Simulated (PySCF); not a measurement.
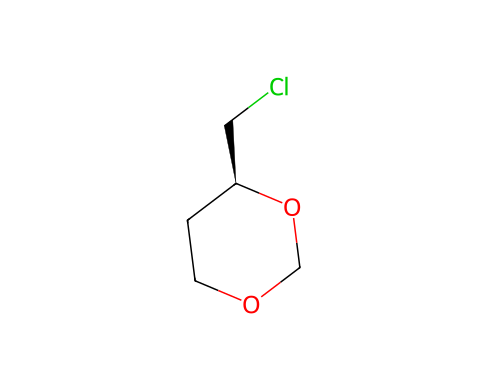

A structural formula.

Write the SMILES.

ClC[C@@H]1CCOCO1

What is the molecular formula?

C5H9ClO2.

An optimisation with PBE0-D3(BJ)/def2-SVP gave a structure of which point group?

C1.

The parts below concern this one geometry. Atoms keep their numbers from picture to picture. The computed structure is the end point of a PBE0-D3(BJ)/def2-SVP optimisation. No frequency run is at hand to confirm it as a minimum.

Geometry

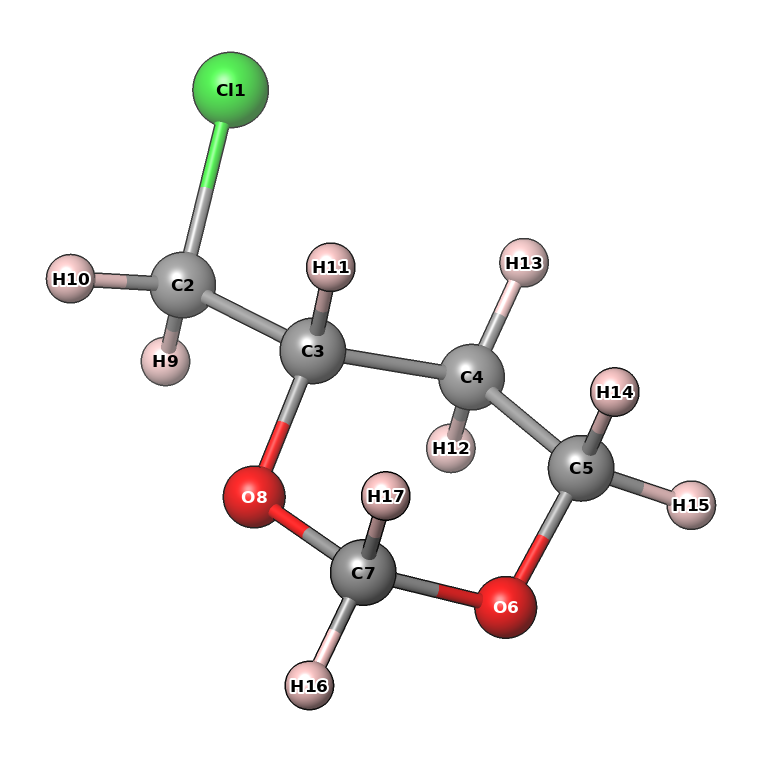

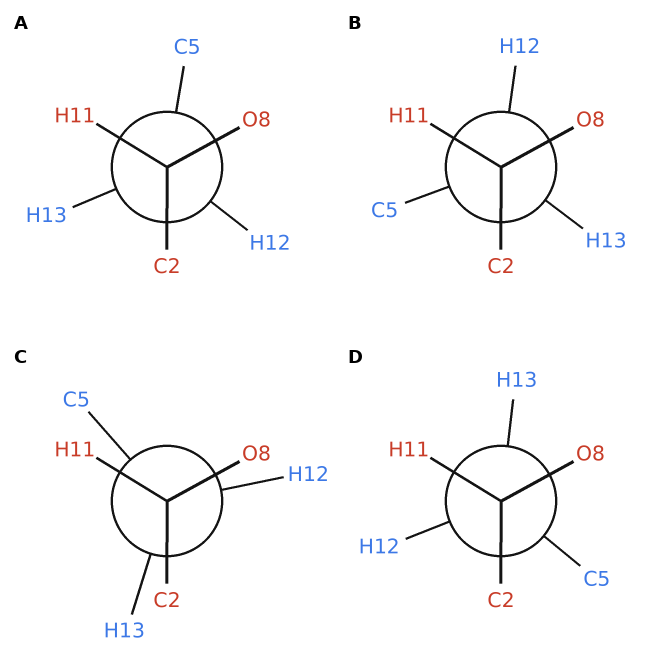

Atoms fade into the background with distance from the viewer. Bonds that would overlap in a projection are set slightly apart. No frequency run is at hand to confirm it as a minimum.

Which Newman projection shows the view along C3–C4, with C3 in front?

A. The torsion angle O8–C3–C4–C5 is −52°, synclinal (gauche).

Dipole moment

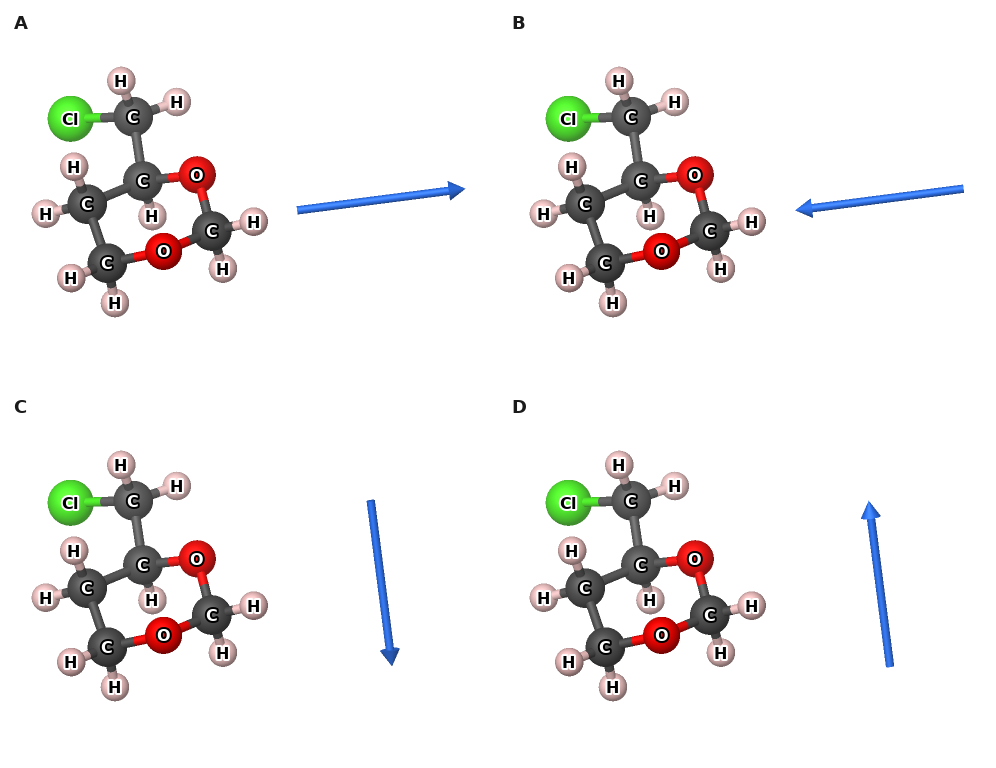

The same molecule four times, each with an arrow. No frequency run is at hand to confirm it as a minimum. Properties computed with CAM-B3LYP/def2-SVPD in dichloromethane (IEF-PCM) (PySCF 2.14.0).

Which arrow points along the dipole moment, from the negative to the positive end?

C. The dipole moment is 1.31 D.

Charges

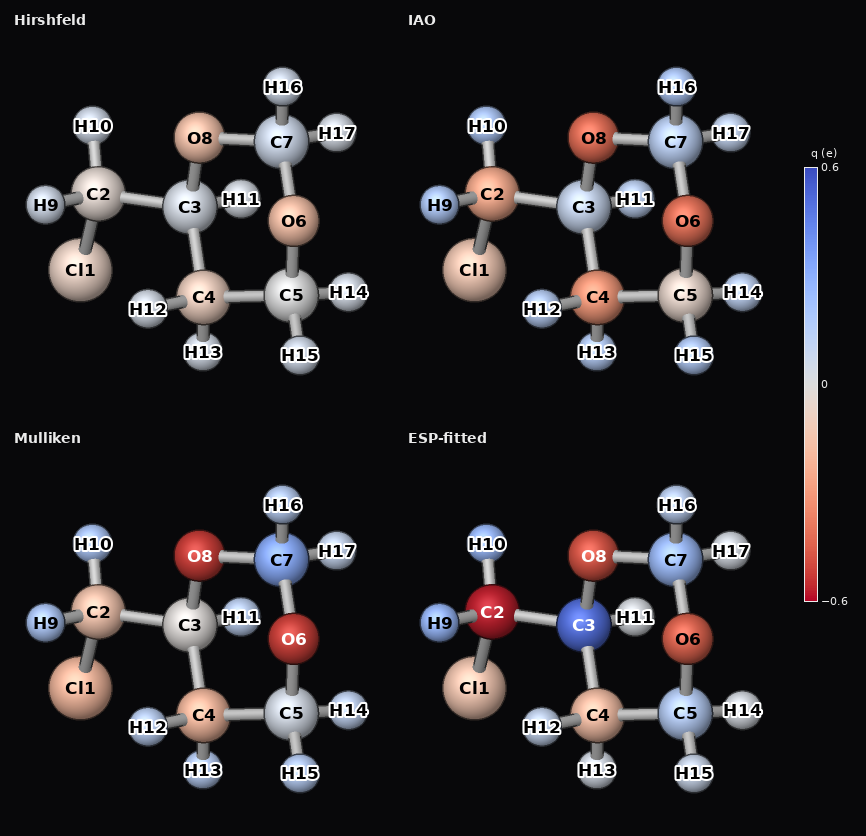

Atomic charges of one calculation by 4 schemes, on one colour scale. No frequency run is at hand to confirm it as a minimum. Method: PBE0/pcSseg-1 in chloroform (IEF-PCM) (PySCF 2.14.0).

On which atom do the schemes disagree most?

On C2 (from −0.57 to −0.03 e).

List the charges (e), one line for each set of equivalent atoms.

```json
{"atom": "Cl1", "Hirshfeld": "−0.07", "IAO": "−0.12", "Mulliken": "−0.18", "ESP-fitted": "−0.13"}
{"atom": "C2", "Hirshfeld": "−0.03", "IAO": "−0.24", "Mulliken": "−0.14", "ESP-fitted": "−0.57"}
{"atom": "C3", "Hirshfeld": "0.03", "IAO": "0.09", "Mulliken": "−0.01", "ESP-fitted": "0.50"}
{"atom": "C4", "Hirshfeld": "−0.09", "IAO": "−0.30", "Mulliken": "−0.19", "ESP-fitted": "−0.17"}
{"atom": "C5", "Hirshfeld": "0.00", "IAO": "−0.06", "Mulliken": "0.04", "ESP-fitted": "0.15"}
{"atom": "O6", "Hirshfeld": "−0.16", "IAO": "−0.41", "Mulliken": "−0.52", "ESP-fitted": "−0.44"}
{"atom": "C7", "Hirshfeld": "0.07", "IAO": "0.13", "Mulliken": "0.30", "ESP-fitted": "0.23"}
{"atom": "O8", "Hirshfeld": "−0.15", "IAO": "−0.42", "Mulliken": "−0.52", "ESP-fitted": "−0.48"}
{"atom": "H9", "Hirshfeld": "0.05", "IAO": "0.17", "Mulliken": "0.17", "ESP-fitted": "0.25"}
{"atom": "H10", "Hirshfeld": "0.06", "IAO": "0.18", "Mulliken": "0.18", "ESP-fitted": "0.25"}
{"atom": "H11", "Hirshfeld": "0.03", "IAO": "0.12", "Mulliken": "0.12", "ESP-fitted": "0.02"}
{"atom": "H12", "Hirshfeld": "0.04", "IAO": "0.14", "Mulliken": "0.13", "ESP-fitted": "0.09"}
{"atom": "H13", "Hirshfeld": "0.04", "IAO": "0.15", "Mulliken": "0.14", "ESP-fitted": "0.04"}
{"atom": "H14", "Hirshfeld": "0.04", "IAO": "0.12", "Mulliken": "0.11", "ESP-fitted": "0.03"}
{"atom": "H15", "Hirshfeld": "0.06", "IAO": "0.16", "Mulliken": "0.14", "ESP-fitted": "0.07"}
{"atom": "H16", "Hirshfeld": "0.06", "IAO": "0.17", "Mulliken": "0.14", "ESP-fitted": "0.12"}
{"atom": "H17", "Hirshfeld": "0.03", "IAO": "0.10", "Mulliken": "0.09", "ESP-fitted": "0.03"}
```

NMR shielding

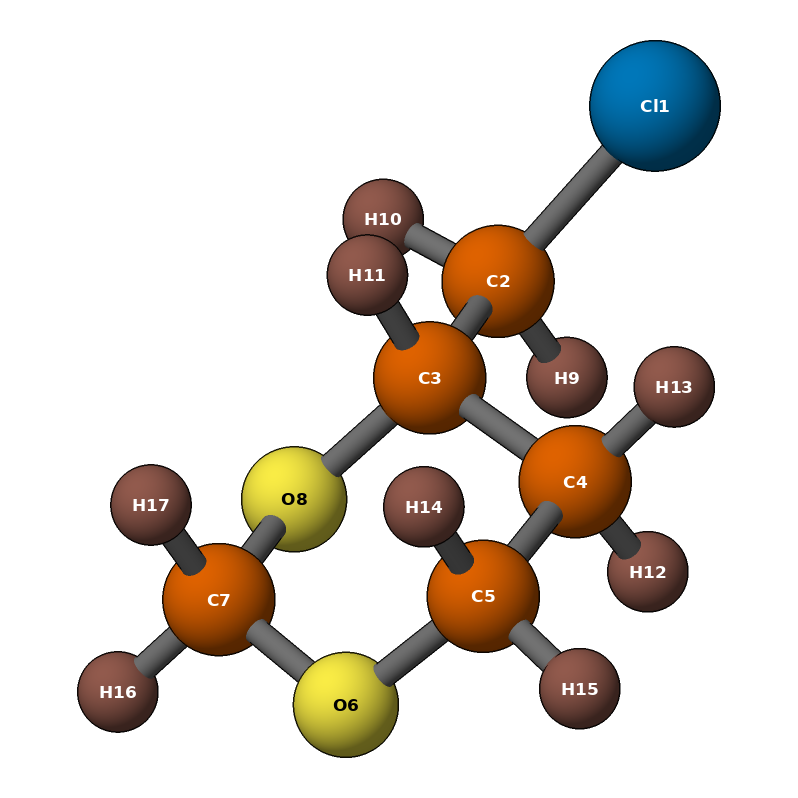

No frequency run is at hand to confirm it as a minimum. Method: GIAO PBE0/pcSseg-1 NMR shielding, non-relativistic, IEF-PCM chloroform (PySCF 2.14.0). Principal shieldings σ11 ≤ σ22 ≤ σ33, span Ω = σ33 − σ11, skew κ = 3(σiso − σ22)/Ω.

Give the shielding tensors of the Cl atoms.

| atom | σ11 | σ22 | σ33 | σiso | Ω | κ |
| --- | --- | --- | --- | --- | --- | --- |
| Cl1 | 785.8 | 868.0 | 1087.8 | 913.9 | 302.1 | 0.46 |

Shieldings and span in ppm.

Mulliken values depend strongly on the basis set and can even reverse the polarity of a bond.

Wall times with 17 atoms in the input: PBE0/pcSseg-1 NMR shielding, 46 s; TDDFT CAM-B3LYP/def2-SVPD, 91 s; PBE0-D3(BJ)/def2-SVP geometry optimisation, 2.5 min. They ran on one thread (processor not recorded). Each time covers all that its run computed.
